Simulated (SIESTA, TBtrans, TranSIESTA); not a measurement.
# Pt(111) with the stacking steps -: electron transport, first of a series, part 3 of 4

Aim: the trend of the conductance over a series that starts from Pt(111) with the stacking steps -. The current runs along the third cell vector; the first and last atoms are layers of the leads.

SIESTA 5.4.2, TranSIESTA 5.4.2 and TBtrans 5.4.2; PBE, numerical atomic orbitals (DZP), PseudoDojo norm-conserving files converted to PSML; Green functions with half-infinite leads (the session's first sound run).

So far, conductance (G₀): step 4 (T(E) at 0 V, 14 atoms, case reversed stacking steps 1) 1.18; step 6 (16 atoms, case reversed stacking steps 2) 1.20; step 8 (15 atoms, case reversed stacking steps 3) 1.26.

## Step 9: The junction at zero bias, 17 atoms, case reversed stacking steps 4

This step: PBE, numerical atomic orbitals (DZP), PseudoDojo norm-conserving files converted to PSML; open system by non-equilibrium Green functions (TranSIESTA 5.4.2).

System of this step: Pt(111) with the stacking steps - - - -. The cell holds 17 atoms: 17 Pt. Its edges and angles: a = 2.807 Å, b = 2.807 Å, c = 38.965 Å, α = 90.0°, β = 90.0°, γ = 60.0°. Regions: left electrode layer, 3 atoms (3 Pt); scattering region, 11 atoms (11 Pt); right electrode layer, 3 atoms (3 Pt). The structure's axis is c.

Changed here: reversed stacking steps 4.

DEV.fdf

```
SystemLabel DEV
NumberOfAtoms 17
NumberOfSpecies 1
%block ChemicalSpeciesLabel
  1 78 Pt
%endblock ChemicalSpeciesLabel
LatticeConstant 1.0 Ang
%block LatticeVectors
  2.807214 0.000000 0.000000
  1.403607 2.431119 0.000000
  0.000000 0.000000 38.965370
%endblock LatticeVectors
AtomicCoordinatesFormat Ang
%block AtomicCoordinatesAndAtomicSpecies
  0.000000 0.000000 1.146040 1
  1.403607 0.810373 3.438121 1
  2.807214 1.620746 5.730201 1
  0.000000 0.000000 8.022282 1
  1.403607 0.810373 10.314363 1
  2.807214 1.620746 12.606443 1
  1.403607 0.810373 14.898524 1
  0.000000 0.000000 17.190604 1
  2.807214 1.620746 19.482685 1
  1.403607 0.810373 21.774765 1
  2.807214 1.620746 24.066846 1
  0.000000 0.000000 26.358927 1
  1.403607 0.810373 28.651007 1
  2.807214 1.620746 30.943088 1
  0.000000 0.000000 33.235168 1
  1.403607 0.810373 35.527249 1
  2.807214 1.620746 37.819329 1
%endblock AtomicCoordinatesAndAtomicSpecies
XC.Functional GGA
XC.Authors PBE
PAO.BasisSize DZP
PAO.EnergyShift 0.01 Ry
PAO.SplitNorm 0.15
Mesh.Cutoff 300 Ry
ElectronicTemperature 300 K
Spin non-polarized
MaxSCFIterations 200
SCF.MustConverge true
SCF.DM.Tolerance 0.002
SCF.H.Tolerance 0.03 eV
TS.SCF.DM.Tolerance 0.0001
TS.SCF.H.Tolerance 2.205e-04 Ry
SCF.Mixer.Method Pulay
SCF.Mixer.Weight 0.05
SCF.Mixer.History 10
WriteMullikenPop 1
%block kgrid.MonkhorstPack
  10 0 0 0.0
  0 10 0 0.0
  0 0 2 0.0
%endblock kgrid.MonkhorstPack
%block TS.Elecs
  Left
  Right
%endblock TS.Elecs
%block TS.Elec.Left
  HS ELEC.TSHS
  DM-init bulk
  chemical-potential Left
  semi-inf-direction -A3
  electrode-position 1
  bulk true
  Eta 0.0001 eV
  Out-of-core true
  tbt.Out-of-core false
%endblock TS.Elec.Left
%block TS.Elec.Right
  HS ELEC.TSHS
  DM-init bulk
  chemical-potential Right
  semi-inf-direction +A3
  electrode-position end -1
  bulk true
  Eta 0.0001 eV
  Out-of-core true
  tbt.Out-of-core false
%endblock TS.Elec.Right
%block TS.ChemPots
  Left
  Right
%endblock TS.ChemPots
%block TS.ChemPot.Left
  mu V/2
  contour.eq
    begin
      C-Left
      T-Left
    end
%endblock TS.ChemPot.Left
%block TS.Contour.C-Left
  part circle
  from -120.0 eV + V/2 to -10 kT + V/2
  points 40
  method g-legendre
%endblock TS.Contour.C-Left
%block TS.Contour.T-Left
  part tail
  from prev to inf
  points 10
  method g-fermi
%endblock TS.Contour.T-Left
%block TS.ChemPot.Right
  mu -V/2
  contour.eq
    begin
      C-Right
      T-Right
    end
%endblock TS.ChemPot.Right
%block TS.Contour.C-Right
  part circle
  from -120.0 eV - V/2 to -10 kT - V/2
  points 40
  method g-legendre
%endblock TS.Contour.C-Right
%block TS.Contour.T-Right
  part tail
  from prev to inf
  points 10
  method g-fermi
%endblock TS.Contour.T-Right
TS.Elecs.Neglect.Principal true
TS.Contours.Eq.Pole 2.5 eV
%block TS.Contours.nEq
  neq
%endblock TS.Contours.nEq
%block TS.Contour.nEq.neq
  part line
  from -|V|/2 - 5 kT to |V|/2 + 5 kT
  delta 0.02 eV
  method mid-rule
%endblock TS.Contour.nEq.neq
Diag.ParallelOverK true
SaveElectrostaticPotential true
DM.UseSaveDM true
SolutionMethod transiesta
TS.Voltage 0 eV
TS.SCF.dQ.Converge false
TS.Contours.nEq.Eta 0.005 eV
```

Command:

```sh
> OMP_NUM_THREADS=1 mpirun -n 4 siesta DEV.fdf > s3.scf0.out
```

The log of the run:

```text
[...]
initatomlists: Number of atoms, orbitals, and projectors:     17   323   544
siesta: k-grid: Number of k-points = 116
ts: Voltage                                         =    0.0000 Volts
Attempting to read DM, EDM from TSDE file... Failed...
Attempting to read DM from file... Failed...
InitMesh: MESH = 30 x 30 x 432 = 388800
[...]
iscf     Eharris(eV)        E_KS(eV)     FreeEng(eV)     dDmax    Ef(eV) dHmax(eV)
[...]
ts-scf:   14   -67753.862368   -67753.854649   -67753.854649  0.000123 -3.303591  0.008676
[...]
ts-scf:   16   -67753.851836   -67753.855483   -67753.855483  0.000135 -3.303591  0.005697
ts-q:   197.522    53.522     0.478    53.522     0.477  0.873E-04
ts-scf:   17   -67753.860931   -67753.858201   -67753.858201  0.000033 -3.303591  0.002902
[...]
SCF Convergence by DM+H criterion
max |DM_out - DM_in|         :     0.0000331022
max |H_out - H_in|      (eV) :     0.0029015688
     Q(TS) - Q(dev)          :     0.0000872717
SCF cycle converged after 17 iterations
Total charge                  [Q]  :    306.00009
Excess charge                [dQ]  :  8.72717E-05
siesta:         Total =  -60392.036755
siesta:         Fermi =      -3.303591
Job completed
```

The job ended after 3.5 min (4 MPI ranks of Arm Neoverse V1, shared host; peak memory 0.94 GiB).

The open region is not held to a fixed charge; it ends 8.7e-5 electron over neutrality, which is small.

## Step 10: T(E) at 0 V, 17 atoms, case reversed stacking steps 4

This step: PBE, numerical atomic orbitals (DZP), PseudoDojo norm-conserving files converted to PSML; open system by non-equilibrium Green functions (TBtrans 5.4.2).

TBT.fdf

```
TS.Voltage 0 eV
%block TBT.k
  18 0 0 0.0
  0 18 0 0.0
  0 0 1 0.0
%endblock TBT.k
%block TBT.Contour.line
  from -1.02 eV to 1.02 eV
  delta 0.04 eV
  method mid-rule
%endblock TBT.Contour.line
TBT.T.Bulk true
TBT.DOS.Gf true
TBT.T.Eig 0
TBT.Elecs.Eta 0.0001 eV
%include DEV.fdf
```

Command:

```sh
> OMP_NUM_THREADS=1 mpirun -n 4 tbtrans TBT.fdf > s3.tbt0.out
```

The log of the run:

```text
[set-up: chosen lines alone; mixer, timer, moment and ruler lines and repeats of a warning are left out throughout]
                           *  WELCOME TO TBtrans  *
reinit: Reading from file TBT.fdf
reinit: System Label: DEV
tbt: Number of transport k-points = 164
tbt: Electronic temperature (reference)             =  300.0000 K
tbt: No applied bias
tbt:           >> Electrodes <<
tbt: >> Left
tbt:   Chemical shift                               =    0.000000 eV
tbt:   Electronic temperature                       =  300.000000 K
[...]
tbt:   Electronic temperature                       =  300.000000 K
tbt:   Electrode self-energy imaginary Eta          =  0.1000E-03 eV
ts:              >> TBtrans contour <<
 Left principal cell is perfect!
 Right principal cell is perfect!
Region (11): [A]-device
  [ 4 -- 14 ]
  [ 1 -- 3 ]
  [ 4 -- 5 ]
  [ 15 -- 17 ]
  [ 13 -- 14 ]
Region (6): [TRI] device region
tbt: [memory] sum of electrode and sparse: 5.706 MB
tbt: Estimated file size of DEV.TBT.nc: 10.411 MB
[...]
Currents (ensure entire Fermi function window):
Left -> Right, V [V] / I [A]:  0.00000     V /  0.00000     A
Left -> Right, V [V] / P [W]:  0.00000     V /  0.00000     W
```

The job ended after 60 s (4 MPI ranks; peak memory 0.22 GiB).

One spin. The transmission by energy, zero at the Fermi level:

| energy (eV) | transmission |
| --- | --- |
| -1.000 | 1.21 |
| -0.800 | 1.23 |
| -0.600 | 1.35 |
| -0.400 | 1.55 |
| -0.280 | 1.69 |
| -0.200 | 1.62 |
| 0.000 | 1.22 |
| 0.200 | 0.761 |
| 0.400 | 0.540 |
| 0.600 | 0.562 |
| 0.800 | 0.569 |
| 1.000 | 0.639 |

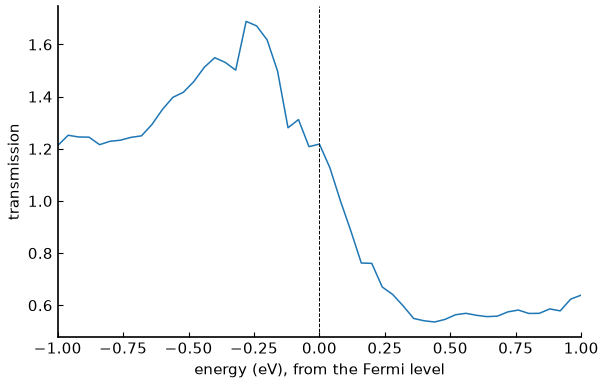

Transmission, plotted against energy.

The conductance is 1.18 G0, within 0.5 % of that of the case reversed stacking steps 1. Per area that is a resistance of 7.5e-4 Ω µm², or 0.245 fΩ m² once the contact resistance of the lead's 1.758 channels (thermal mean) is taken off.

## Step 11: The junction at zero bias, 19 atoms, case reversed stacking steps 5

This step: PBE, numerical atomic orbitals (DZP), PseudoDojo norm-conserving files converted to PSML; open system by non-equilibrium Green functions (TranSIESTA 5.4.2).

System of this step: Pt(111) with the stacking steps - - - - -. The cell holds 19 atoms: 19 Pt. Its edges and angles: a = 2.807 Å, b = 2.807 Å, c = 43.550 Å, α = 90.0°, β = 90.0°, γ = 60.0°. Regions: left electrode layer, 3 atoms (3 Pt); scattering region, 13 atoms (13 Pt); right electrode layer, 3 atoms (3 Pt). The structure's axis is c.

Changed here: reversed stacking steps 5.

Edit DEV.fdf of step 9 so:

```diff
@@ -1,3 +1,3 @@
 SystemLabel DEV
-NumberOfAtoms 17
+NumberOfAtoms 19
 NumberOfSpecies 1
@@ -10,3 +10,3 @@
   1.403607 2.431119 0.000000
-  0.000000 0.000000 38.965370
+  0.000000 0.000000 43.549531
 %endblock LatticeVectors
@@ -24,9 +24,11 @@
   1.403607 0.810373 21.774765 1
-  2.807214 1.620746 24.066846 1
-  0.000000 0.000000 26.358927 1
-  1.403607 0.810373 28.651007 1
-  2.807214 1.620746 30.943088 1
-  0.000000 0.000000 33.235168 1
-  1.403607 0.810373 35.527249 1
-  2.807214 1.620746 37.819329 1
+  0.000000 0.000000 24.066846 1
+  1.403607 0.810373 26.358927 1
+  2.807214 1.620746 28.651007 1
+  0.000000 0.000000 30.943088 1
+  1.403607 0.810373 33.235168 1
+  2.807214 1.620746 35.527249 1
+  0.000000 0.000000 37.819329 1
+  1.403607 0.810373 40.111410 1
+  2.807214 1.620746 42.403491 1
 %endblock AtomicCoordinatesAndAtomicSpecies
```

Command:

```sh
> OMP_NUM_THREADS=1 mpirun -n 4 siesta DEV.fdf > s4.scf0.out
```

The log of the run:

```text
[...]
initatomlists: Number of atoms, orbitals, and projectors:     19   361   608
siesta: k-grid: Number of k-points = 116
ts: Voltage                                         =    0.0000 Volts
Attempting to read DM, EDM from TSDE file... Failed...
Attempting to read DM from file... Failed...
InitMesh: MESH = 30 x 30 x 480 = 432000
[...]
iscf     Eharris(eV)        E_KS(eV)     FreeEng(eV)     dDmax    Ef(eV) dHmax(eV)
[...]
ts-scf:   23   -74858.818140   -74858.815736   -74858.815736  0.000059 -3.299097  0.004211
[...]
ts-scf:   25   -74858.820765   -74858.821361   -74858.821361  0.000021 -3.299097  0.003375
ts-q:   233.522    53.522     0.478    53.522     0.477  0.603E-03
ts-scf:   26   -74858.820489   -74858.820941   -74858.820941  0.000034 -3.299097  0.001734
[...]
SCF Convergence by DM+H criterion
max |DM_out - DM_in|         :     0.0000341297
max |H_out - H_in|      (eV) :     0.0017337486
     Q(TS) - Q(dev)          :     0.0006032437
SCF cycle converged after 26 iterations
Total charge                  [Q]  :    342.00060
Excess charge                [dQ]  :  6.03244E-04
siesta:         Total =  -67496.999495
siesta:         Fermi =      -3.299097
Job completed
```

Elapsed: 5.4 min, on 4 MPI ranks; peak memory 0.99 GiB.

The open region is not held to a fixed charge; it ends 6.0e-4 electron over neutrality, which is small.

## Step 12: T(E) at 0 V, 19 atoms, case reversed stacking steps 5

This step: PBE, numerical atomic orbitals (DZP), PseudoDojo norm-conserving files converted to PSML; open system by non-equilibrium Green functions (TBtrans 5.4.2).

TBT.fdf is that of step 10.

Command:

```sh
> OMP_NUM_THREADS=1 mpirun -n 4 tbtrans TBT.fdf > s4.tbt0.out
```

The log of the run:

```text
[set-up: chosen lines alone; mixer, timer, moment and ruler lines and repeats of a warning are left out throughout]
                           *  WELCOME TO TBtrans  *
reinit: Reading from file TBT.fdf
reinit: System Label: DEV
tbt: Number of transport k-points = 164
tbt: Electronic temperature (reference)             =  300.0000 K
tbt: No applied bias
tbt:           >> Electrodes <<
tbt: >> Left
tbt:   Chemical shift                               =    0.000000 eV
tbt:   Electronic temperature                       =  300.000000 K
[...]
tbt:   Electronic temperature                       =  300.000000 K
tbt:   Electrode self-energy imaginary Eta          =  0.1000E-03 eV
ts:              >> TBtrans contour <<
 Left principal cell is perfect!
 Right principal cell is perfect!
Region (13): [A]-device
  [ 4 -- 16 ]
  [ 1 -- 3 ]
  [ 4 -- 5 ]
  [ 17 -- 19 ]
  [ 15 -- 16 ]
Region (7): [TRI] device region
tbt: [memory] sum of electrode and sparse: 6.258 MB
tbt: Estimated file size of DEV.TBT.nc: 11.624 MB
[...]
Currents (ensure entire Fermi function window):
Left -> Right, V [V] / I [A]:  0.00000     V /  0.00000     A
Left -> Right, V [V] / P [W]:  0.00000     V /  0.00000     W
```

It took 62 s on 4 MPI ranks; peak memory 0.2 GiB.

One spin. The transmission by energy, zero at the Fermi level:

| energy (eV) | transmission |
| --- | --- |
| -1.000 | 1.22 |
| -0.800 | 1.23 |
| -0.600 | 1.30 |
| -0.400 | 1.55 |
| -0.280 | 1.66 |
| -0.200 | 1.58 |
| 0.000 | 1.19 |
| 0.200 | 0.676 |
| 0.400 | 0.550 |
| 0.600 | 0.529 |
| 0.800 | 0.549 |
| 1.000 | 0.605 |

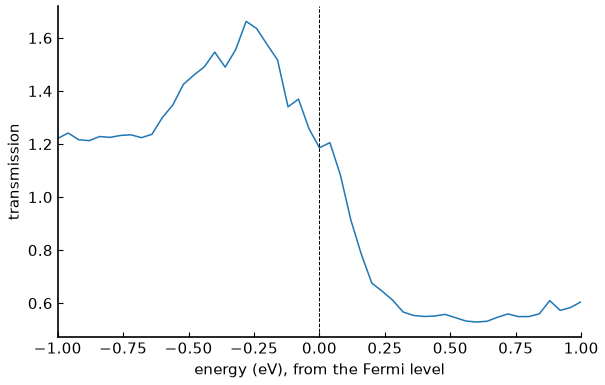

Transmission against energy.

The conductance is 1.21 G0, 2.7 % over that of the case reversed stacking steps 1. Per area that is a resistance of 7.3e-4 Ω µm², or 0.227 fΩ m² once the contact resistance of the lead's 1.758 channels (thermal mean) is taken off.

## Step 13: The junction at zero bias, 20 atoms, case reversed stacking steps 7

This step: PBE, numerical atomic orbitals (DZP), PseudoDojo norm-conserving files converted to PSML; open system by non-equilibrium Green functions (TranSIESTA 5.4.2).

System of this step: Pt(111) with the stacking steps - - - - - - -. The cell holds 20 atoms: 20 Pt. Cell: a = 2.807 Å, b = 2.807 Å, c = 45.842 Å, α = 90.0°, β = 90.0°, γ = 60.0°. Regions: left electrode layer, 3 atoms (3 Pt); scattering region, 14 atoms (14 Pt); right electrode layer, 3 atoms (3 Pt). The structure's axis is c.

Changed here: reversed stacking steps 7.

Edit DEV.fdf of step 11 so:

```diff
@@ -1,3 +1,3 @@
 SystemLabel DEV
-NumberOfAtoms 19
+NumberOfAtoms 20
 NumberOfSpecies 1
@@ -10,3 +10,3 @@
   1.403607 2.431119 0.000000
-  0.000000 0.000000 43.549531
+  0.000000 0.000000 45.841611
 %endblock LatticeVectors
@@ -25,10 +25,11 @@
   0.000000 0.000000 24.066846 1
-  1.403607 0.810373 26.358927 1
-  2.807214 1.620746 28.651007 1
-  0.000000 0.000000 30.943088 1
-  1.403607 0.810373 33.235168 1
-  2.807214 1.620746 35.527249 1
-  0.000000 0.000000 37.819329 1
-  1.403607 0.810373 40.111410 1
-  2.807214 1.620746 42.403491 1
+  2.807214 1.620746 26.358927 1
+  1.403607 0.810373 28.651007 1
+  2.807214 1.620746 30.943088 1
+  0.000000 0.000000 33.235168 1
+  1.403607 0.810373 35.527249 1
+  2.807214 1.620746 37.819329 1
+  0.000000 0.000000 40.111410 1
+  1.403607 0.810373 42.403491 1
+  2.807214 1.620746 44.695571 1
 %endblock AtomicCoordinatesAndAtomicSpecies
```

Command:

```sh
> OMP_NUM_THREADS=1 mpirun -n 4 siesta DEV.fdf > s5.scf0.out
```

The log of the run:

```text
[...]
initatomlists: Number of atoms, orbitals, and projectors:     20   380   640
siesta: k-grid: Number of k-points = 116
ts: Voltage                                         =    0.0000 Volts
Attempting to read DM, EDM from TSDE file... Failed...
Attempting to read DM from file... Failed...
InitMesh: MESH = 30 x 30 x 480 = 432000
[...]
iscf     Eharris(eV)        E_KS(eV)     FreeEng(eV)     dDmax    Ef(eV) dHmax(eV)
[...]
ts-scf:   19   -78411.310739   -78411.292755   -78411.292755  0.000238 -3.299262  0.009550
[...]
ts-scf:   21   -78411.309054   -78411.298270   -78411.298270  0.000150 -3.299262  0.006564
ts-q:   251.522    53.522     0.478    53.522     0.478  0.526E-03
ts-scf:   22   -78411.294813   -78411.296590   -78411.296590  0.000081 -3.299262  0.002889
[...]
SCF Convergence by DM+H criterion
max |DM_out - DM_in|         :     0.0000805458
max |H_out - H_in|      (eV) :     0.0028892017
     Q(TS) - Q(dev)          :     0.0005262044
SCF cycle converged after 22 iterations
Total charge                  [Q]  :    360.00053
Excess charge                [dQ]  :  5.26204E-04
siesta:         Total =  -71049.475144
siesta:         Fermi =      -3.299262
Job completed
```

Run time: 5.1 min. Hardware: 4 MPI ranks; peak memory 1 GiB.

The open region is not held to a fixed charge; it ends 5.3e-4 electron over neutrality, which is small.

## Step 14: Transmission at zero bias, 20 atoms, case reversed stacking steps 7

This step: PBE, numerical atomic orbitals (DZP), PseudoDojo norm-conserving files converted to PSML; open system by non-equilibrium Green functions (TBtrans 5.4.2).

TBT.fdf is that of step 12.

Command:

```sh
> OMP_NUM_THREADS=1 mpirun -n 4 tbtrans TBT.fdf > s5.tbt0.out
```

The log of the run:

```text
[set-up: chosen lines alone; mixer, timer, moment and ruler lines and repeats of a warning are left out throughout]
                           *  WELCOME TO TBtrans  *
reinit: Reading from file TBT.fdf
reinit: System Label: DEV
tbt: Number of transport k-points = 164
tbt: Electronic temperature (reference)             =  300.0000 K
tbt: No applied bias
tbt:           >> Electrodes <<
tbt: >> Left
tbt:   Chemical shift                               =    0.000000 eV
tbt:   Electronic temperature                       =  300.000000 K
[...]
tbt:   Electronic temperature                       =  300.000000 K
tbt:   Electrode self-energy imaginary Eta          =  0.1000E-03 eV
ts:              >> TBtrans contour <<
 Left principal cell is perfect!
 Right principal cell is perfect!
Region (14): [A]-device
  [ 4 -- 17 ]
  [ 1 -- 3 ]
  [ 4 -- 5 ]
  [ 18 -- 20 ]
  [ 16 -- 17 ]
Region (8): [TRI] device region
tbt: [memory] sum of electrode and sparse: 6.534 MB
tbt: Estimated file size of DEV.TBT.nc: 12.230 MB
[...]
Currents (ensure entire Fermi function window):
Left -> Right, V [V] / I [A]:  0.00000     V /  0.00000     A
Left -> Right, V [V] / P [W]:  0.00000     V /  0.00000     W
```

Run time: 62 s. Hardware: 4 MPI ranks; peak memory 0.21 GiB.

One spin. Transmission against energy, zero at the Fermi level:

| energy (eV) | transmission |
| --- | --- |
| -1.000 | 1.19 |
| -0.920 | 1.24 |
| -0.800 | 1.17 |
| -0.720 | 1.19 |
| -0.600 | 1.33 |
| -0.520 | 1.41 |
| -0.400 | 1.45 |
| -0.320 | 1.48 |
| -0.240 | 1.73 |
| -0.200 | 1.67 |
| -0.120 | 1.37 |
| 0.000 | 1.15 |
| 0.120 | 0.896 |
| 0.200 | 0.719 |
| 0.320 | 0.548 |
| 0.400 | 0.546 |
| 0.480 | 0.525 |
| 0.600 | 0.525 |
| 0.720 | 0.557 |
| 0.800 | 0.546 |
| 0.880 | 0.592 |
| 1.000 | 0.642 |

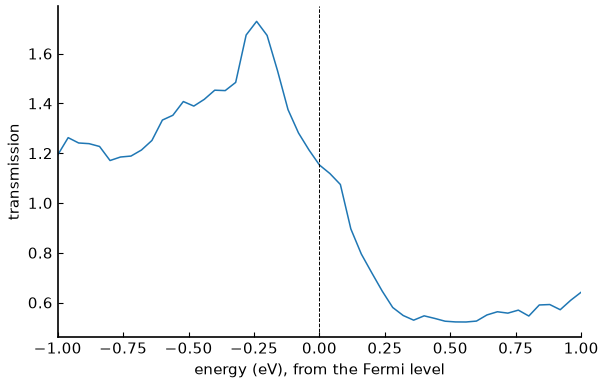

Transmission against energy.

The conductance is 1.16 G0, 1.4 % under that of the case reversed stacking steps 1. Per area that is a resistance of 7.6e-4 Ω µm², or 0.257 fΩ m² once the contact resistance of the lead's 1.758 channels (thermal mean) is taken off.

## Step 15: Self-consistent junction, 0 V, 22 atoms, case reversed stacking steps 8

This step: PBE, numerical atomic orbitals (DZP), PseudoDojo norm-conserving files converted to PSML; open system by non-equilibrium Green functions (TranSIESTA 5.4.2).

System of this step: Pt(111) with the stacking steps - - - - - - - -. The cell holds 22 atoms: 22 Pt. Its edges and angles: a = 2.807 Å, b = 2.807 Å, c = 50.426 Å, α = 90.0°, β = 90.0°, γ = 60.0°. Regions: left electrode layer, 3 atoms (3 Pt); scattering region, 16 atoms (16 Pt); right electrode layer, 3 atoms (3 Pt). The structure's axis is c.

Changed here: reversed stacking steps 8.

Edit DEV.fdf of step 13 so:

```diff
@@ -1,3 +1,3 @@
 SystemLabel DEV
-NumberOfAtoms 20
+NumberOfAtoms 22
 NumberOfSpecies 1
@@ -10,3 +10,3 @@
   1.403607 2.431119 0.000000
-  0.000000 0.000000 45.841611
+  0.000000 0.000000 50.425773
 %endblock LatticeVectors
@@ -27,9 +27,11 @@
   1.403607 0.810373 28.651007 1
-  2.807214 1.620746 30.943088 1
-  0.000000 0.000000 33.235168 1
-  1.403607 0.810373 35.527249 1
-  2.807214 1.620746 37.819329 1
-  0.000000 0.000000 40.111410 1
-  1.403607 0.810373 42.403491 1
-  2.807214 1.620746 44.695571 1
+  0.000000 0.000000 30.943088 1
+  1.403607 0.810373 33.235168 1
+  2.807214 1.620746 35.527249 1
+  0.000000 0.000000 37.819329 1
+  1.403607 0.810373 40.111410 1
+  2.807214 1.620746 42.403491 1
+  0.000000 0.000000 44.695571 1
+  1.403607 0.810373 46.987652 1
+  2.807214 1.620746 49.279732 1
 %endblock AtomicCoordinatesAndAtomicSpecies
```

Command:

```sh
> OMP_NUM_THREADS=1 mpirun -n 4 siesta DEV.fdf > s6.scf0.out
```

The log of the run:

```text
[...]
initatomlists: Number of atoms, orbitals, and projectors:     22   418   704
siesta: k-grid: Number of k-points = 116
ts: Voltage                                         =    0.0000 Volts
Attempting to read DM, EDM from TSDE file... Failed...
Attempting to read DM from file... Failed...
InitMesh: MESH = 30 x 30 x 540 = 486000
[...]
iscf     Eharris(eV)        E_KS(eV)     FreeEng(eV)     dDmax    Ef(eV) dHmax(eV)
[...]
ts-scf:   27   -85516.241677   -85516.240910   -85516.240910  0.000029 -3.297501  0.004840
[...]
ts-scf:   29   -85516.261965   -85516.253431   -85516.253431  0.000177 -3.297501  0.003503
ts-q:   287.522    53.522     0.479    53.522     0.478  0.871E-03
ts-scf:   30   -85516.261913   -85516.257611   -85516.257611  0.000068 -3.297501  0.002042
[...]
SCF Convergence by DM+H criterion
max |DM_out - DM_in|         :     0.0000684699
max |H_out - H_in|      (eV) :     0.0020422453
     Q(TS) - Q(dev)          :     0.0008712661
SCF cycle converged after 30 iterations
Total charge                  [Q]  :    396.00087
Excess charge                [dQ]  :  8.71266E-04
siesta:         Total =  -78154.436165
siesta:         Fermi =      -3.297501
Job completed
```

It took 8.3 min on 4 MPI ranks; peak memory 1.1 GiB.

The open region is not held to a fixed charge; it ends 8.7e-4 electron over neutrality, which is small.

(Part 3 of 4 ends here.)

[Logs are printed without paths, hosts, clocks, repeated set-up lines and the standing remarks that a program may print on its own settings, such as how far it seeks lower states.]

[Hosts, paths, dates, database ids (printed as entryN), source tags and the programs' standing remarks are cut or masked in the printed files.]

[The hand estimate by Mott's formula is printed only where it lies within 25 % of the full integral.]
